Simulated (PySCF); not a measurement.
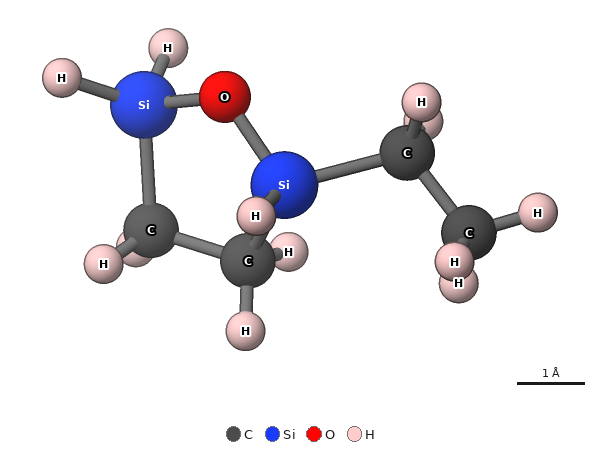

The structure as given in the input (ball-and-stick view, seen at a tilt). Bond lengths as drawn: C–C 1.54 to 1.57 Å, C–H 1.05 to 1.11 Å, C–Si 1.88 to 1.92 Å, H–Si 1.45 to 1.47 Å and O–Si 1.63 to 1.65 Å.

## Geometry relaxation, with input and output: C4H12OSi2

- system: C4H12OSi2
- method: PBE0-D3(BJ)/def2-SVP geometry optimisation, gas phase (PySCF 2.14.0)

It belongs to a series of runs on one base structure; here: H on Si replaced by C2H5.

The input
```
{"job": {"xc": "PBE0", "basis": "def2-SVP", "d3": "d3bj", "grid": 1, "shake": 0.01, "kind": "geom"}, "charge": 0, "multiplicity": 1}
C      2.902700     0.054120    -0.296300
C      1.826050     0.117830     0.798910
Si     0.183520    -0.675210     0.247720
C     -0.703480     0.251980    -1.129290
C     -2.236920     0.137320    -0.808940
Si    -2.409830     0.043380     1.096170
O     -0.899330    -0.520320     1.455800
H      2.556080     0.628250    -1.183440
H      3.077190    -0.942190    -0.578000
H      3.816450     0.520950     0.042960
H      1.663600     1.154350     1.117010
H      2.218310    -0.402840     1.683180
H      0.305060    -2.100440    -0.012760
H     -0.461840     1.305400    -1.115890
H     -0.539270    -0.133540    -2.129580
H     -2.791510     0.977150    -1.245860
H     -2.626020    -0.764290    -1.238070
H     -2.560400     1.339200     1.763510
H     -3.351080    -0.984050     1.553620
```

The first line tells a small driver script what to run in PySCF; the rest is the geometry in Å.

Run as:
```bash
OMP_NUM_THREADS=1 python <driver script> task.json out
```

Log
```
step   0  E = -813.08541610  max force = 0.039744
step   1  E = -813.09633781  max force = 0.009135
step   2  E = -813.09702842  max force = 0.001929
step   3  E = -813.09710936  max force = 0.000619
step   4  E = -813.09713578  max force = 0.000628
step   5  E = -813.09717665  max force = 0.000901
step   6  E = -813.09720200  max force = 0.000905
step   7  E = -813.09721676  max force = 0.000434
optimisation converged
```

Trajectory as extended XYZ (Å, eV, eV/Å), 8 frames, from step=0 to step=7
```
19
Properties=species:S:1:pos:R:3:forces:R:3 step=0 energy=-22125.18112
C     2.9027    0.0541   -0.2963   -1.4796   2.0437   0.2499
C     1.8260    0.1178    0.7989    0.1308  -0.5806  -0.5654
Si    0.1835   -0.6752    0.2477    1.4655   0.9335  -0.1621
C    -0.7035    0.2520   -1.1293   -1.2286  -0.4864   0.3560
C    -2.2369    0.1373   -0.8089    0.6518   0.9217   0.6855
Si   -2.4098    0.0434    1.0962    0.2008  -0.1945  -0.7727
O    -0.8993   -0.5203    1.4558   -0.3365  -0.0699   1.4417
H     2.5561    0.6282   -1.1834    0.2333  -0.2717   0.1076
H     3.0772   -0.9422   -0.5780    0.5201  -1.7866  -0.6279
H     3.8165    0.5210    0.0430    0.6964   0.1441   0.1315
H     1.6636    1.1543    1.1170   -0.2296   0.1924   0.0037
H     2.2183   -0.4028    1.6832   -0.1829  -0.1512   0.2277
H     0.3051   -2.1004   -0.0128    0.3148  -0.7849  -0.3645
H    -0.4618    1.3054   -1.1159    0.5062   0.6635  -0.0196
H    -0.5393   -0.1335   -2.1296    0.3246  -0.0848  -0.5360
H    -2.7915    0.9771   -1.2459   -0.1192   0.0593  -0.1259
H    -2.6260   -0.7643   -1.2381   -0.4982  -0.9324  -0.3887
H    -2.5604    1.3392    1.7635   -0.3617   0.4725   0.2003
H    -3.3511   -0.9840    1.5536   -0.6079  -0.0878   0.1589
19
Properties=species:S:1:pos:R:3:forces:R:3 step=1 energy=-22125.47832
C     2.8985    0.0168   -0.4551    0.0797  -0.4698  -0.0827
C     1.9029    0.0799    0.6972   -0.2103   0.1422   0.2199
Si    0.2118   -0.6481    0.3146    0.0261  -0.0850  -0.0446
C    -0.7517    0.2640   -1.0414   -0.1739   0.0858  -0.0246
C    -2.2608    0.1570   -0.7027    0.0214  -0.1917  -0.0675
Si   -2.4154    0.0733    1.1900   -0.1175   0.1222  -0.1124
O    -0.8863   -0.4843    1.5952    0.2201  -0.0554  -0.1076
H     2.5335    0.5481   -1.3454   -0.0216   0.0515  -0.0714
H     3.1008   -1.0356   -0.7603   -0.0595   0.3782   0.0877
H     3.8639    0.4666   -0.1738   -0.0118  -0.0185  -0.0367
H     1.7468    1.1267    1.0164    0.0112  -0.0269   0.0035
H     2.3085   -0.4426    1.5811   -0.0291  -0.0028   0.0067
H     0.3998   -2.0998   -0.0283   -0.0930   0.0555   0.0748
H    -0.4478    1.3277   -1.0278    0.0529  -0.0762   0.0129
H    -0.5475   -0.1090   -2.0584    0.0731   0.0272   0.0274
H    -2.8392    0.9793   -1.1513   -0.0441   0.0157   0.0050
H    -2.6793   -0.7799   -1.1250    0.0745   0.1427   0.1122
H    -2.6899    1.4051    1.8190    0.1121  -0.0270  -0.0088
H    -3.4949   -0.8517    1.6498    0.0898  -0.0676   0.0060
19
Properties=species:S:1:pos:R:3:forces:R:3 step=2 energy=-22125.49711
C     2.8780    0.0178   -0.4482    0.0180  -0.0992  -0.0232
C     1.8835    0.0833    0.7083   -0.0232   0.0816   0.0760
Si    0.2126   -0.6552    0.3022   -0.0134  -0.0508   0.0068
C    -0.7473    0.2626   -1.0517   -0.0836   0.0152  -0.0175
C    -2.2537    0.1567   -0.7101    0.0277  -0.0064  -0.0355
Si   -2.3969    0.0778    1.1812   -0.0737   0.0475   0.0114
O    -0.8724   -0.4902    1.5840    0.0957  -0.0392  -0.0312
H     2.5096    0.5514   -1.3393    0.0003   0.0137   0.0086
H     3.0776   -1.0240   -0.7543   -0.0179   0.0653   0.0173
H     3.8457    0.4659   -0.1752    0.0093   0.0050  -0.0170
H     1.7222    1.1285    1.0274   -0.0054  -0.0151  -0.0127
H     2.2822   -0.4397    1.5948   -0.0006  -0.0077  -0.0089
H     0.3852   -2.1077   -0.0264   -0.0257   0.0028   0.0111
H    -0.4310    1.3209   -1.0329    0.0244  -0.0105   0.0220
H    -0.5322   -0.1073   -2.0670    0.0154   0.0118  -0.0072
H    -2.8377    0.9786   -1.1546   -0.0156  -0.0071  -0.0002
H    -2.6736   -0.7779   -1.1218    0.0197   0.0040   0.0297
H    -2.6391    1.4088    1.8188    0.0359   0.0119  -0.0163
H    -3.4588   -0.8566    1.6589    0.0128  -0.0228  -0.0131
19
Properties=species:S:1:pos:R:3:forces:R:3 step=3 energy=-22125.49932
C     2.8720    0.0210   -0.4439   -0.0039   0.0166   0.0047
C     1.8772    0.0839    0.7137    0.0191   0.0143   0.0070
Si    0.2124   -0.6628    0.2976    0.0013  -0.0133   0.0071
C    -0.7468    0.2601   -1.0550   -0.0139  -0.0094  -0.0178
C    -2.2513    0.1551   -0.7130    0.0117   0.0318  -0.0077
Si   -2.3904    0.0815    1.1786   -0.0283   0.0101   0.0210
O    -0.8683   -0.4979    1.5794    0.0053  -0.0190   0.0030
H     2.5003    0.5581   -1.3318    0.0033   0.0052   0.0032
H     3.0700   -1.0172   -0.7531   -0.0008  -0.0224  -0.0075
H     3.8411    0.4696   -0.1759    0.0016   0.0017   0.0012
H     1.7108    1.1275    1.0333   -0.0120  -0.0018  -0.0082
H     2.2757   -0.4407    1.5992    0.0016  -0.0034  -0.0032
H     0.3789   -2.1155   -0.0296    0.0024  -0.0022  -0.0011
H    -0.4241    1.3161   -1.0295    0.0071   0.0043   0.0180
H    -0.5280   -0.1055   -2.0712   -0.0021   0.0117  -0.0068
H    -2.8377    0.9758   -1.1572   -0.0095  -0.0116  -0.0070
H    -2.6715   -0.7808   -1.1185    0.0075  -0.0224   0.0075
H    -2.6146    1.4172    1.8120    0.0125   0.0064  -0.0083
H    -3.4520   -0.8519    1.6589   -0.0029   0.0034  -0.0051
19
Properties=species:S:1:pos:R:3:forces:R:3 step=4 energy=-22125.50003
C     2.8696    0.0244   -0.4419   -0.0072   0.0323   0.0078
C     1.8744    0.0826    0.7160    0.0185  -0.0129  -0.0155
Si    0.2120   -0.6686    0.2959    0.0028   0.0042   0.0011
C    -0.7461    0.2582   -1.0558    0.0105  -0.0128  -0.0095
C    -2.2500    0.1530   -0.7145   -0.0009   0.0305   0.0049
Si   -2.3883    0.0844    1.1776    0.0028  -0.0049   0.0049
O    -0.8687   -0.5048    1.5772   -0.0233  -0.0116   0.0075
H     2.4973    0.5651   -1.3273    0.0025   0.0000   0.0025
H     3.0679   -1.0125   -0.7549    0.0022  -0.0240  -0.0086
H     3.8386    0.4733   -0.1733    0.0000  -0.0028   0.0053
H     1.7030    1.1248    1.0365   -0.0083   0.0029  -0.0025
H     2.2735   -0.4434    1.6003    0.0029   0.0023   0.0001
H     0.3785   -2.1207   -0.0331    0.0077  -0.0019  -0.0004
H    -0.4212    1.3135   -1.0242   -0.0004   0.0045   0.0126
H    -0.5258   -0.1029   -2.0734   -0.0060   0.0110  -0.0041
H    -2.8380    0.9714   -1.1608   -0.0076  -0.0127  -0.0101
H    -2.6689   -0.7854   -1.1158    0.0073  -0.0182   0.0038
H    -2.6000    1.4244    1.8059    0.0040   0.0029  -0.0015
H    -3.4541   -0.8432    1.6594   -0.0074   0.0113   0.0021
19
Properties=species:S:1:pos:R:3:forces:R:3 step=5 energy=-22125.50115
C     2.8658    0.0327   -0.4376   -0.0052   0.0300   0.0057
C     1.8692    0.0780    0.7196    0.0018  -0.0407  -0.0354
Si    0.2109   -0.6804    0.2928    0.0040   0.0258  -0.0086
C    -0.7447    0.2545   -1.0566    0.0362  -0.0097   0.0081
C    -2.2478    0.1469   -0.7179   -0.0203   0.0174   0.0210
Si   -2.3847    0.0908    1.1748    0.0434  -0.0230  -0.0218
O    -0.8725   -0.5212    1.5725   -0.0463  -0.0025   0.0060
H     2.4935    0.5825   -1.3174    0.0000  -0.0052  -0.0003
H     3.0653   -1.0012   -0.7612    0.0036  -0.0081  -0.0047
H     3.8339    0.4807   -0.1641   -0.0013  -0.0082   0.0070
H     1.6873    1.1171    1.0438    0.0025   0.0068   0.0077
H     2.2704   -0.4508    1.6012    0.0034   0.0103   0.0057
H     0.3807   -2.1309   -0.0413    0.0084  -0.0008   0.0029
H    -0.4181    1.3091   -1.0109   -0.0092   0.0023   0.0005
H    -0.5216   -0.0950   -2.0777   -0.0063   0.0069  -0.0006
H    -2.8403    0.9579   -1.1715   -0.0042  -0.0116  -0.0127
H    -2.6615   -0.7985   -1.1093    0.0076  -0.0063  -0.0003
H    -2.5692    1.4399    1.7921   -0.0067  -0.0016   0.0078
H    -3.4629   -0.8185    1.6627   -0.0113   0.0181   0.0120
19
Properties=species:S:1:pos:R:3:forces:R:3 step=6 energy=-22125.50183
C     2.8636    0.0400   -0.4341   -0.0011   0.0141   0.0017
C     1.8656    0.0732    0.7220   -0.0118  -0.0366  -0.0311
Si    0.2097   -0.6886    0.2901    0.0047   0.0277  -0.0115
C    -0.7438    0.2526   -1.0568    0.0333  -0.0020   0.0162
C    -2.2469    0.1400   -0.7209   -0.0232   0.0047   0.0213
Si   -2.3823    0.0960    1.1717    0.0465  -0.0251  -0.0276
O    -0.8773   -0.5352    1.5682   -0.0380   0.0009   0.0019
H     2.4927    0.5990   -1.3086   -0.0015  -0.0051  -0.0013
H     3.0638   -0.9909   -0.7685    0.0023   0.0045  -0.0003
H     3.8312    0.4849   -0.1540   -0.0013  -0.0074   0.0046
H     1.6771    1.1096    1.0514    0.0095   0.0054   0.0111
H     2.2686   -0.4584    1.6011    0.0024   0.0102   0.0067
H     0.3839   -2.1374   -0.0486    0.0035  -0.0001   0.0039
H    -0.4192    1.3075   -0.9998   -0.0107   0.0002  -0.0071
H    -0.5184   -0.0867   -2.0807   -0.0026   0.0019   0.0012
H    -2.8444    0.9425   -1.1831   -0.0013  -0.0081  -0.0100
H    -2.6533   -0.8125   -1.1034    0.0068   0.0016  -0.0017
H    -2.5448    1.4521    1.7801   -0.0085  -0.0024   0.0091
H    -3.4723   -0.7942    1.6680   -0.0092   0.0157   0.0130
19
Properties=species:S:1:pos:R:3:forces:R:3 step=7 energy=-22125.50224
C     2.8628    0.0457   -0.4313    0.0025  -0.0034  -0.0023
C     1.8637    0.0689    0.7237   -0.0155  -0.0126  -0.0111
Si    0.2088   -0.6922    0.2879    0.0044   0.0151  -0.0074
C    -0.7437    0.2527   -1.0565    0.0139   0.0061   0.0135
C    -2.2471    0.1327   -0.7233   -0.0131  -0.0042   0.0100
Si   -2.3807    0.0995    1.1685    0.0223  -0.0140  -0.0156
O    -0.8819   -0.5454    1.5644   -0.0126   0.0011  -0.0008
H     2.4941    0.6136   -1.3009   -0.0015  -0.0019  -0.0011
H     3.0622   -0.9822   -0.7759    0.0003   0.0086   0.0024
H     3.8307    0.4854   -0.1446   -0.0007  -0.0025   0.0006
H     1.6735    1.1031    1.0595    0.0097   0.0012   0.0077
H     2.2677   -0.4658    1.6004    0.0004   0.0036   0.0035
H     0.3866   -2.1397   -0.0547   -0.0022   0.0000   0.0019
H    -0.4241    1.3089   -0.9925   -0.0068  -0.0010  -0.0086
H    -0.5160   -0.0789   -2.0824    0.0019  -0.0029   0.0013
H    -2.8499    0.9259   -1.1946    0.0001  -0.0028  -0.0037
H    -2.6446   -0.8267   -1.0984    0.0042   0.0037  -0.0014
H    -2.5279    1.4607    1.7700   -0.0038  -0.0011   0.0042
H    -3.4805   -0.7729    1.6748   -0.0036   0.0069   0.0069
```

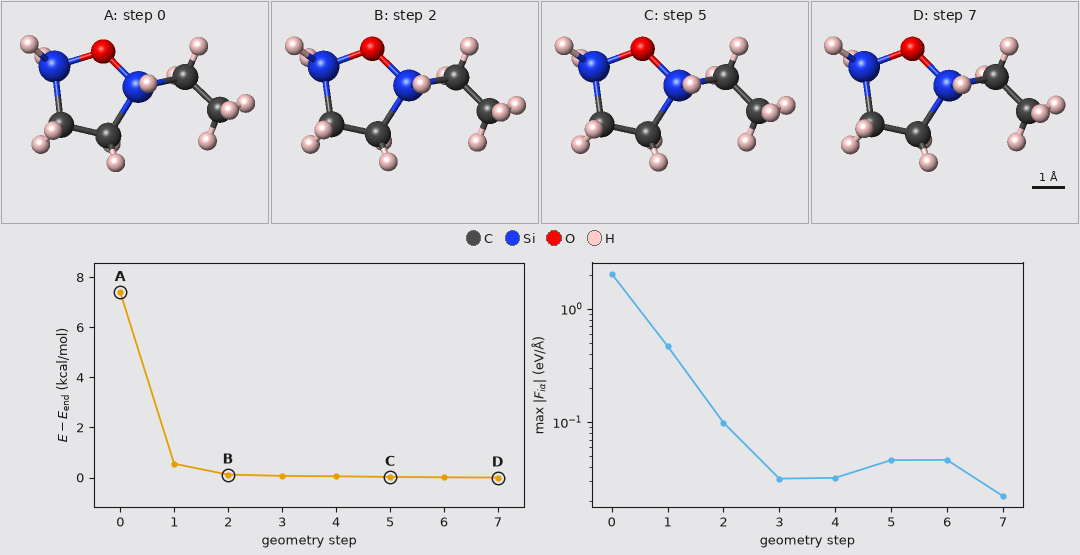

Frames of the relaxation (ball-and-stick view, seen at a tilt) above the curves, on which the letters mark them (steps are counted from 0).

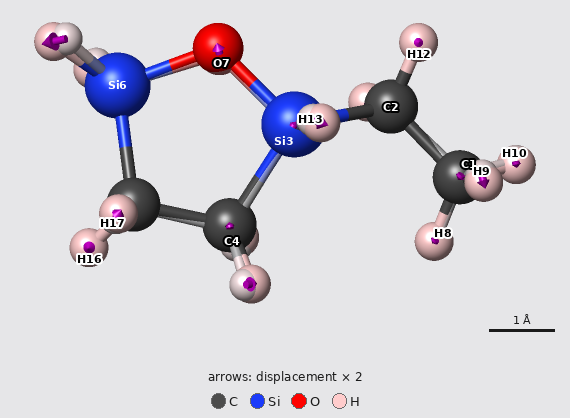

Start (faint) and end (solid) with the displacements as pink arrows, magnified 2 times (ball-and-stick view, seen at a tilt). The two geometries are laid on each other by the best rigid fit. H19 moves most after the best rigid fit: 0.23 Å. Largest moves by element: H 0.23 Å, O 0.09 Å, C 0.06 Å, Si 0.05 Å. Among the contacts that change: Si3–O7 1.630 → 1.685 Å, C1–H9 1.050 → 1.102 Å, Si3–H13 1.454 → 1.498 Å, C5–H17 1.072 → 1.104 Å. Among the angles that change: H18–Si6–H19 114.3° → 108.9°, Si3–C4–H14 111.4° → 106.8°, O7–Si6–H19 106.3° → 110.7°. The energy falls by 7.41 kcal/mol in 7 geometry steps. Largest force component: 2 eV/Å at the start, 0.022 eV/Å at the end. (Atoms are counted from 1 in the order of the input.)

Key numbers

| quantity | value |
| --- | --- |
| outcome | converged |
| total energy | −813.097217 hartree |
| dipole moment | 1.71 D |
| point group | C1 |
| hardware | 1 CPU thread, shared host |
| wall time | 84 s |
| peak memory | 0.69 GiB |

Hardware used: one thread of Arm Neoverse V2. The machine was shared with other jobs.
